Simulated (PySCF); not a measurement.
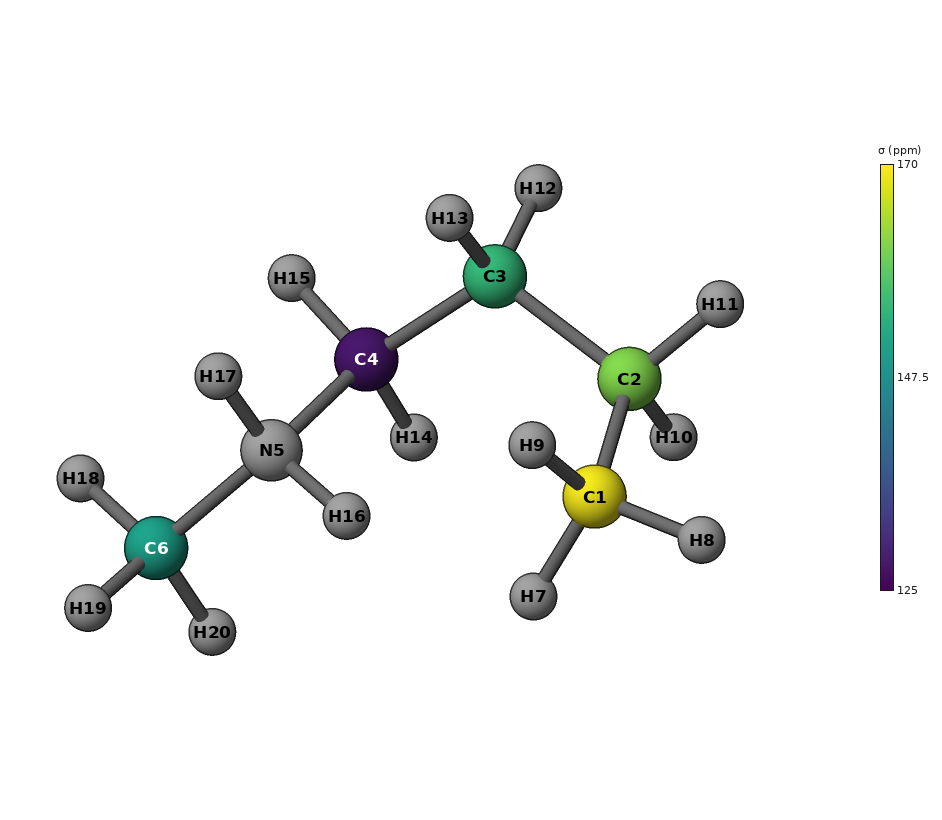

Atoms are coloured by their isotropic NMR shieldings (C only, the others grey). The species has charge +1 and is a spin singlet. Computed geometry: GFN2-xTB optimisation. No frequency run is at hand to confirm it as a minimum. Method: GIAO PBE0/pcSseg-1 NMR shielding, non-relativistic, gas phase (PySCF 2.14.0).

Which C atom is the most shielded (lowest chemical shift)?

C1 (169.0 ppm).

Which C atom is the least shielded (highest chemical shift)?

C4 (127.8 ppm).

How wide is the range of C shifts?

41.2 ppm.

Give the isotropic NMR shieldings of the C atoms atom by atom.

```json
{"atom": "C1", "σ (ppm)": "169.0"}
{"atom": "C2", "σ (ppm)": "161.5"}
{"atom": "C3", "σ (ppm)": "155.0"}
{"atom": "C4", "σ (ppm)": "127.8"}
{"atom": "C6", "σ (ppm)": "150.4"}
```

Cost: the PBE0/pcSseg-1 NMR shielding run behind this (20 atoms in its input) took 20 s on one thread of Arm Neoverse V1, with a peak memory of 0.88 GiB. The host was shared with other jobs, which can slow a run.
